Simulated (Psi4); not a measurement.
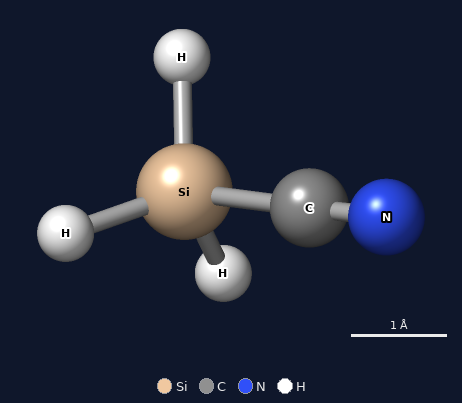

Figure 1. The input geometry (ball-and-stick view, seen at a tilt). Bond lengths as drawn: C–N 1.15 Å, C–Si 1.87 Å and H–Si 1.46 Å.

**Run report: CH3NSi, geometry relaxation (part 1 of 3)**

System: CH3NSi (Si(CN)H3), SMILES [H][Si]([H])([H])C#N.
Method: M06-2X/def2-TZVP, RKS (Psi4 1.11).

The geometry comes from this level: GFN2-xTB.

What the program printed:
```
Psi4 1.11 release

gradient() will perform analytic gradient computation.

   => Loading Basis Set <=

    Name: DEF2-TZVP
    Role: ORBITAL
    Keyword: BASIS

         ---------------------------------------------------------
                                   SCF
                              RKS Reference
                        1 Threads,   1525 MiB Core
         ---------------------------------------------------------

  ==> Geometry <==

    Molecular point group: c1
    Full point group: C1

    Geometry (in Angstrom), charge = 0, multiplicity = 1:

       Center              X                  Y                   Z               Mass
    ------------   -----------------  -----------------  -----------------  -----------------
         SI          -0.009938923884     0.009493907961    -1.110558174051    27.976926534650
         C            0.003251076116    -0.005596092039     0.754991825949    12.000000000000
         N            0.019751076116    -0.016916092039     1.900061825949    14.003074004430
         H            1.390981076116     0.020643907961    -1.527688174051     1.007825032230
         H           -0.719798923884     1.222893907961    -1.506688174051     1.007825032230
         H           -0.708418923884    -1.205416092039    -1.526538174051     1.007825032230

  Running in c1 symmetry.

  Rotational constants: A =      2.83348  B =      0.16547  C =      0.16546 [cm^-1]
  Rotational constants: A =  84945.46205  B =   4960.80016  C =   4960.40481 [MHz]
  Nuclear repulsion =   82.887837989854177

  Charge       = 0
  Multiplicity = 1
  Electrons    = 30
  Nalpha       = 15
  Nbeta        = 15

  ==> Algorithm <==

  SCF Algorithm Type is DF.
  DIIS enabled.
  MOM disabled.
  Fractional occupation disabled.
  Guess Type is SAD.
  Energy threshold   = 1.00e-08
  Density threshold  = 1.00e-08
  Integral threshold = 1.00e-12

  ==> Primary Basis <==

  Basis Set: DEF2-TZVP
    Blend: DEF2-TZVP
    Number of shells: 47
    Number of basis functions: 117
    Number of Cartesian functions: 132
    Spherical Harmonics?: true
    Max angular momentum: 3

  ==> DFT Potential <==

   => LibXC <=

    Version 7.1.2

   => Composite Functional: M06-2X <=

    Deriv               =              1
    GGA                 =           TRUE
    Meta                =           TRUE

    Exchange Hybrid     =           TRUE
    MP2 Hybrid          =          FALSE

   => Exchange Functionals <=

    1.0000   XC_HYB_MGGA_X_M06_2X

   => Exact (HF) Exchange <=

    0.5400               HF

   => Correlation Functionals <=

    1.0000   XC_MGGA_C_M06_2X

   => LibXC Density Thresholds  <==

    XC_MGGA_C_M06_2X:  1.00E-12
    XC_HYB_MGGA_X_M06_2X:  1.00E-15

   => Molecular Quadrature <=

    Radial Scheme          =       TREUTLER
    Pruning Scheme         =           NONE
    Nuclear Scheme         =       TREUTLER

    Blocking Scheme        =         OCTREE
    BS radius alpha        =              1
    Pruning alpha          =              1
    Radial Points          =             75
    Spherical Points       =            302
    Total Points           =         130578
    Total Blocks           =           1045
    Max Points             =            255
    Max Functions          =            116
    Weights Tolerance      =       1.00E-15

   => Loading Basis Set <=

    Name: (DEF2-TZVP AUX)
    Role: JKFIT
    Keyword: DF_BASIS_SCF

  ==> Integral Setup <==

  DFHelper Memory: AOs need 0.037 GiB; user supplied 0.223 GiB.
  SCF_SUBTYPE=INCORE selected. In-core MEM_DF algorithm will be used.
  Using in-core AOs.

  ==> MemDFJK: Density-Fitted J/K Matrices <==

    J tasked:                   Yes
    K tasked:                   Yes
    wK tasked:                   No
    Memory [MiB]:               228
    Algorithm:                 Core
    Schwarz Cutoff:           1E-12
    Mask sparsity (%):       1.7094
    Fitting Condition:        1E-10

   => Auxiliary Basis Set <=

  Basis Set: (DEF2-TZVP AUX)
    Blend: DEF2-UNIVERSAL-JKFIT
    Number of shells: 106
    Number of basis functions: 334
    Number of Cartesian functions: 397
    Spherical Harmonics?: true
    Max angular momentum: 4

  Cached 100.0% of DFT collocation blocks in 0.895 [GiB].

  Minimum eigenvalue in the overlap matrix is 5.0029071861E-04.
  Reciprocal condition number of the overlap matrix is 8.7899283519E-05.
    Using symmetric orthogonalization.

  ==> Pre-Iterations <==

  SCF Guess: Superposition of Atomic Densities via on-the-fly atomic UHF (no occupation information).

   -------------------------
    Irrep   Nso     Nmo
   -------------------------
     A        117     117
   -------------------------
    Total     117     117
   -------------------------

  ==> Iterations <==

                           Total Energy        Delta E     RMS |[F,P]|

   @DF-RKS iter SAD:  -383.32606308669085   -3.83326e+02   0.00000e+00
   @DF-RKS iter   1:  -384.01011119126326   -6.84048e-01   4.32958e-03 ADIIS/DIIS
   @DF-RKS iter   2:  -383.98926677193521    2.08444e-02   4.58314e-03 ADIIS/DIIS
   @DF-RKS iter   3:  -384.10336751774884   -1.14101e-01   1.54708e-03 ADIIS/DIIS
   @DF-RKS iter   4:  -384.11733140547011   -1.39639e-02   2.16071e-04 ADIIS/DIIS
   @DF-RKS iter   5:  -384.11763293633595   -3.01531e-04   5.06692e-05 DIIS
   @DF-RKS iter   6:  -384.11765016111832   -1.72248e-05   9.93175e-06 DIIS
   @DF-RKS iter   7:  -384.11765095113174   -7.90013e-07   9.82626e-07 DIIS
   @DF-RKS iter   8:  -384.11765096124134   -1.01096e-08   1.82539e-07 DIIS
   @DF-RKS iter   9:  -384.11765096155716   -3.15822e-10   1.75845e-08 DIIS
   @DF-RKS iter  10:  -384.11765096156012   -2.95586e-12   2.93710e-09 DIIS
  Energy and wave function converged.

  ==> Post-Iterations <==

   Electrons on quadrature grid:
      Ntotal   =   29.9999980375 ; deviation = -1.963e-06

    Orbital Energies [Eh]
    ---------------------

    Doubly Occupied:

       1A    -67.048062     2A    -14.761297     3A    -10.560512
       4A     -5.589361     5A     -3.900716     6A     -3.898877
       7A     -3.898865     8A     -1.019194     9A     -0.690234
      10A     -0.528623    11A     -0.460727    12A     -0.460643
      13A     -0.438321    14A     -0.410319    15A     -0.410290

    Virtual:

      16A      0.019574    17A      0.019621    18A      0.027193
      19A      0.073141    20A      0.094438    21A      0.094521
      22A      0.133040    23A      0.180220    24A      0.180264
      25A      0.238789    26A      0.269010    27A      0.269104
      28A      0.317473    29A      0.330945    30A      0.331007
      31A      0.349660    32A      0.349722    33A      0.360464
      34A      0.425416    35A      0.468748    36A      0.516528
      37A      0.517550    38A      0.538571    39A      0.539764
      40A      0.540974    41A      0.684832    42A      0.739622
      43A      0.739889    44A      0.848366    45A      0.905225
      46A      0.905777    47A      0.907862    48A      1.030396
      49A      1.030904    50A      1.063831    51A      1.064090
      52A      1.087356    53A      1.097644    54A      1.098138
      55A      1.155534    56A      1.245326    57A      1.289840
      58A      1.303108    59A      1.303141    60A      1.335993
      61A      1.336413    62A      1.412104    63A      1.412339
      64A      1.443969    65A      1.547341    66A      1.547768
      67A      1.722328    68A      1.778987    69A      1.779263
      70A      1.851574    71A      1.852948    72A      1.879877
      73A      1.987821    74A      1.988203    75A      2.018455
      76A      2.095058    77A      2.205300    78A      2.295237
      79A      2.338008    80A      2.338661    81A      2.440094
      82A      2.542080    83A      2.542635    84A      2.649888
      85A      2.674983    86A      2.688870    87A      2.804049
      88A      2.804553    89A      2.886313    90A      2.887110
      91A      3.009711    92A      3.010682    93A      3.088360
      94A      3.089777    95A      3.245701    96A      3.392914
      97A      3.393383    98A      3.461800    99A      3.976759
     100A      3.977153   101A      4.185380   102A      4.488151
     103A      4.488266   104A      4.614223   105A      4.614308
     106A      4.946886   107A      4.946945   108A      5.390386
     109A      5.441947   110A      5.442291   111A      5.817157
     112A      6.250019   113A      6.250274   114A      6.606085
     115A     11.386087   116A     22.620344   117A     32.123337

    Final Occupation by Irrep:
              A
    DOCC [    15 ]
    NA   [    15 ]
    NB   [    15 ]

  @DF-RKS Final Energy:  -384.11765096156012

   => Energetics <=

    Nuclear Repulsion Energy =             82.8878379898541766
    One-Electron Energy =                -692.5131071099233395
    Two-Electron Energy =                 241.8583442297849331
    DFT Exchange-Correlation Energy =     -16.3507260712759788
    Empirical Dispersion Energy =           0.0000000000000000
    VV10 Nonlocal Energy =                  0.0000000000000000
    Total Energy =                       -384.1176509615601162

Computation Completed

Properties will be evaluated at   0.000000,   0.000000,   0.000000 [a0]

Properties computed using the SCF density matrix

 Multipole Moments:

 ------------------------------------------------------------------------------------
     Multipole            Electronic (a.u.)      Nuclear  (a.u.)        Total (a.u.)
 ------------------------------------------------------------------------------------

 L = 1.  Multiply by 2.5417464519 to convert [e a0] to [Debye]
 Dipole X            :          0.0200762           -0.0351824           -0.0151061
 Dipole Y            :         -0.0230404            0.0359941            0.0129537
 Dipole Z            :          2.8140561           -4.3054485           -1.4913924
 Magnitude           :                                                    1.4915251

 ------------------------------------------------------------------------------------

	total time  =         13 seconds =       0.22 minutes

         ------------------------------------------------------------
                                   SCF GRAD
         ------------------------------------------------------------

  ==> Geometry <==

    Molecular point group: c1
    Full point group: C1

    Geometry (in Angstrom), charge = 0, multiplicity = 1:

       Center              X                  Y                   Z               Mass
    ------------   -----------------  -----------------  -----------------  -----------------
         SI          -0.009938923884     0.009493907961    -1.110558174051    27.976926534650
         C            0.003251076116    -0.005596092039     0.754991825949    12.000000000000
         N            0.019751076116    -0.016916092039     1.900061825949    14.003074004430
         H            1.390981076116     0.020643907961    -1.527688174051     1.007825032230
         H           -0.719798923884     1.222893907961    -1.506688174051     1.007825032230
         H           -0.708418923884    -1.205416092039    -1.526538174051     1.007825032230

  Nuclear repulsion =   82.887837989854148

  ==> Basis Set <==

  Basis Set: DEF2-TZVP
    Blend: DEF2-TZVP
    Number of shells: 47
    Number of basis functions: 117
    Number of Cartesian functions: 132
    Spherical Harmonics?: true
    Max angular momentum: 3

  ==> DFJKGrad: Density-Fitted SCF Gradients <==

    Gradient:                    1
    J tasked:                  Yes
    K tasked:                  Yes
    wK tasked:                  No
    Integrals threads:           1
    Memory [MiB]:             1144
    Schwarz Cutoff:          1E-12
    Fitting Condition:       1E-10

   => Auxiliary Basis Set <=

  Basis Set: (DEF2-TZVP AUX)
    Blend: DEF2-UNIVERSAL-JKFIT
    Number of shells: 106
    Number of basis functions: 334
    Number of Cartesian functions: 397
    Spherical Harmonics?: true
    Max angular momentum: 4

   => Molecular Quadrature <=

    Radial Scheme          =       TREUTLER
    Pruning Scheme         =           NONE
    Nuclear Scheme         =       TREUTLER

    Blocking Scheme        =         OCTREE
    BS radius alpha        =              1
    Pruning alpha          =              1
    Radial Points          =             75
    Spherical Points       =            302
    Total Points           =         130578
    Total Blocks           =           1045
    Max Points             =            255
    Max Functions          =            116
    Weights Tolerance      =       1.00E-15

  -Total Gradient:
     Atom            X                  Y                   Z
    ------   -----------------  -----------------  -----------------
       1       -0.000097908948     0.000382234457    -0.008698896316
       2       -0.000093395471    -0.000011139835     0.009398624983
       3        0.000053691398     0.000026900482    -0.006841487484
       4       -0.002331754762     0.000025935004     0.002149129508
       5        0.001459306339    -0.002474359616     0.002086838767
       6        0.001165052428     0.002042728324     0.001977794683

	total time  =          2 seconds =       0.03 minutes

    			-----------------------------------------

    			 OPTKING 3.0: for geometry optimizations

    			        with contributions from

    			-----------------------------------------

	                            ===> Fragment 1 <==

	 Z (Atomic Numbers)          Masses                          Geom
	      14.000000            27.976927         -0.01878184  0.01794089 -2.09865080
	       6.000000            12.000000          0.00614364 -0.01057508  1.42672778
	       7.000000            14.003074          0.03732412 -0.03196678  3.59059647
	       1.000000             1.007825          2.62857328  0.03901133 -2.88691225
	       1.000000             1.007825         -1.36022283  2.31093457 -2.84722801
	       1.000000             1.007825         -1.33871775 -2.27790628 -2.88473907

	 - Coordinate -           - BOHR/RAD -       - ANG/DEG -
	 R(1,2)           =         3.525582           1.865658
	 R(1,4)           =         2.762298           1.461745
	 R(1,5)           =         2.760009           1.460534
	 R(1,6)           =         2.762441           1.461821
	 R(2,3)           =         2.164199           1.145245
	 L(1,2,3)         =         3.134038         179.567145
	 l(1,2,3)         =         3.141593         180.000000
	 B(2,1,4)         =         1.853168         106.178690
	 B(2,1,5)         =         1.856010         106.341564
	 B(2,1,6)         =         1.855843         106.331985
	 B(4,1,5)         =         1.962830         112.461900
	 B(4,1,6)         =         1.963912         112.523847
	 B(5,1,6)         =         1.961733         112.399027
```

Time and hardware: the Psi4 run behind this (6 atoms in its input) took 39 s (wall time) on one thread of AMD EPYC 7R43 (Zen 3). The command was `psi4 calc.in calc.out -n 1`. The host was shared with other jobs.
